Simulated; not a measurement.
## Single-point calculation, with input and output: Ag

The run: single-point calculation of Ag (Fm-3m, 1 atom in the cell). Method and program: DFT, LDA, all-electron datasets made for the crystal.

The run did not end well. Figures and captions count atoms from 1; the log counts them from 0 in places.

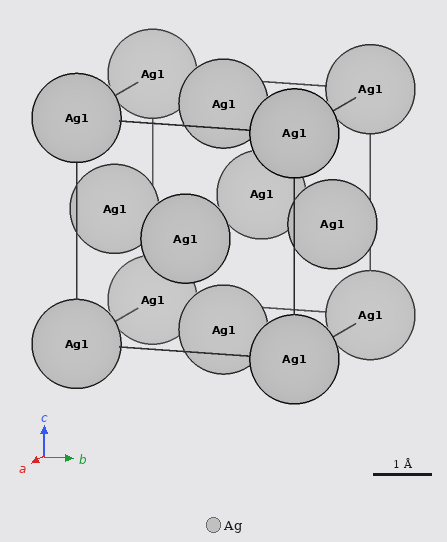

Figure 1. The input geometry (spheres-only view of the cell 4 times as large as that of the calculation, set on its symmetry axes, seen slightly off an axis; atoms are numbered from 1 in the order of the input). An atom can appear more than once, as a periodic image.

The input:
```yaml
crystal:
  lattice:
    - [0.0, 2.0008994658, 2.0008994658]
    - [2.0008994658, 0.0, 2.0008994658]
    - [2.0008994658, 2.0008994658, 0.0]
  atoms:
    - { symbol: Ag, position: [0.0, 0.0, 0.0] }
  symmetry: { detect: false }
kpoints:
  mp_grid: { grid: [18, 18, 18] }
scf:
  occupations: { method: fermi_dirac, width: 0.05 }
  convergence: { dr2_threshold: 1.0e-08 }
  n_extra_bands: 2
hamiltonian:
  xc: lda
  pseudopotentials: { kind: all_electron, datasets: crystal }
output:
  forces: true
  stress: true
  eigenvalues: true
```

Run on 1 thread of Arm Neoverse V2, 112 GiB of memory available, shared host.

Command:
```bash
dft run input.yaml --threads 1 --pin off --max-ram 2048MiB --backend cpu --events-out ev --progress --plain --runs-dir out
```

The program's output:
```
hamiltonian.pseudopotentials.datasets: crystal makes datasets for this crystal and solves the spheres of its atoms anew in each pass: cutoff 260.0 eV, the density's 1040.0 eV; recipe dc01dedd0d30.33, for an error of 0.50 meV an atom under PBE, 0.5 meV for the cell; an energy difference from a run of another recipe may be off by several times the error for the cell, under r2SCAN by more, where some 0.1 meV an atom stays at smaller errors; Ag in spheres of 1.376 Å, 11 of its electrons in bands, 8 on its site; only band paths and densities of states list, in semicore columns, the levels of the semicore shells that are solved separately: 4s of Ag, 4p of Ag
scf.n_extra_bands = 2 over 6 filled bands (N_el = 11.0): the run solves 8 bands
Engine: dft, aarch64-unknown-linux-gnu
Pseudopotentials: kind: all_electron
Pseudopotential: Ag, paw, valence charge 19, recommended cutoff 260 eV (normal), crystal/all_electron/lda/scalar/gaussian/Ag, Koelling and Harmon's equation, gaussian nucleus
Functional definition: SPW92
  exchange = slater_x
  correlation = pw_c
Crystal: 1 atoms, lattice volume = 16.022 Å³
Basis set: ecut = 260 eV, 169 PW (Γ)
Bands: 8, of which v1, the nominal top of the filled ones, is band 6 counted from 1 (5 counted from 0)
Symmetry: 1 space group operations
k-points: 2920 of 5832 (time reversal used)
Non-local potential: Ag, projectors of the file, l = 0: 1, l = 1: 1, l = 2: 2
PAW form: soft (Blöchl's): semilocal exchange-correlation on the pseudo side does not see the compensation charge
PAW one-centre angular grid: Ag, 590 points (default); XC on its mesh's 1875 points in the sphere
Initial density: superposition of atomic densities (neutral atoms: chi_scale 0, normalization atom)
Initial wavefunctions: pseudopotential atomic-orbital guess
Functional: x = slater, c = lda
iter 1 solved again at ethr=1.43e-2 eV; its pass at ethr=1.00e-1 eV (dr2=1.57e0 eV) is discarded
SCF iter   1: F=—  HF=-144524.514937 eV  |F-HF|=—  |Δ(HF+E_count)|=         —  Δρ=1.02e-1  dr2=1.61e0  ethr=1.43e-2  ⟨swp⟩=2.3  Hψ=136920  notcnv=0
preconditioner: auto → none  [metal: Δε(μ)=0.024 eV  Ē_g=12.407 eV  σ=0.050 eV  W_gap=0.12  n_scr=0 (ndim 8)  ℏωp=30.8 eV  f_vac=0.000  D(μ)=0.33/eV (n_scr^D=0)]
iter 2 solved again at ethr=2.99e-4 eV; its pass at ethr=1.43e-2 eV (dr2=3.29e-2 eV) is discarded
SCF iter   2: F=—  HF=-144524.115346 eV  |F-HF|=—  |Δ(HF+E_count)|=   4.00e-1  Δρ=1.64e-2  dr2=3.31e-2  ethr=2.99e-4  ⟨swp⟩=2.4  Hψ=103983  notcnv=0  defer=584
SCF iter   3: F=—  HF=-144524.055777 eV  |F-HF|=—  |Δ(HF+E_count)|=   5.96e-2  Δρ=9.19e-3  dr2=1.35e-2  ethr=2.99e-4  ⟨swp⟩=3.1  Hψ=64215  notcnv=0  defer=71
SCF iter   4: F=—  HF=-144524.048146 eV  |F-HF|=—  |Δ(HF+E_count)|=   7.63e-3  Δρ=2.62e-3  dr2=1.13e-3  ethr=1.23e-4  ⟨swp⟩=2.0  Hψ=61393  notcnv=0  defer=69
SCF iter   5: F=—  HF=-144524.048083 eV  |F-HF|=—  |Δ(HF+E_count)|=   6.25e-5  Δρ=6.31e-4  dr2=5.92e-5  ethr=1.02e-5  ⟨swp⟩=2.0  Hψ=39841  notcnv=0  defer=15
SCF iter   6: F=—  HF=-144524.048008 eV  |F-HF|=—  |Δ(HF+E_count)|=   7.52e-5  Δρ=1.88e-4  dr2=5.36e-6  ethr=5.38e-7  ⟨swp⟩=2.0  Hψ=60183  notcnv=0  defer=16
SCF iter   7: F=—  HF=-144524.048004 eV  |F-HF|=—  |Δ(HF+E_count)|=   3.74e-6  Δρ=3.12e-5  dr2=1.12e-7  ethr=4.87e-8  ⟨swp⟩=2.0  Hψ=39784  notcnv=0  defer=11
```

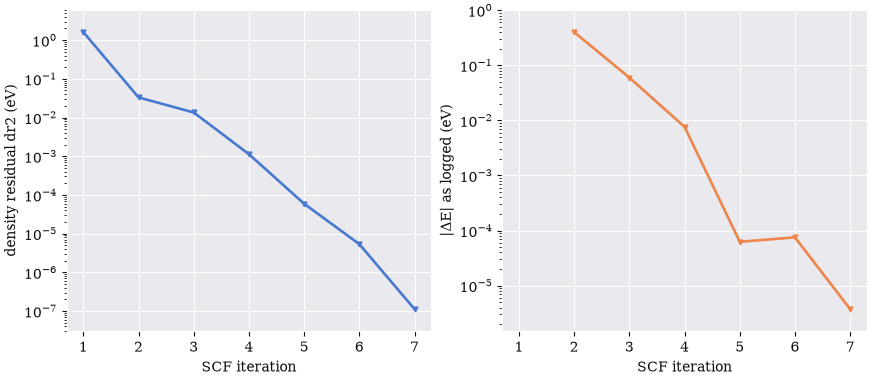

Figure 2. Convergence of the self-consistent field: density residual dr2 and size of the energy change against the SCF iteration. The run ended after 7 iterations.

What the run reported:

- outcome: stopped at the time limit
- space group (tolerance 0.01 Å): Fm-3m (225)
- wall time: 2 min
- peak memory: 1.9 GiB

What went wrong:

Settings chosen away from the usual ones: scf.convergence.dr2_threshold = 1e-08, scf.n_extra_bands = 2, crystal.symmetry = {"detect": false}. The run was cut off by its time limit, so the output is incomplete.
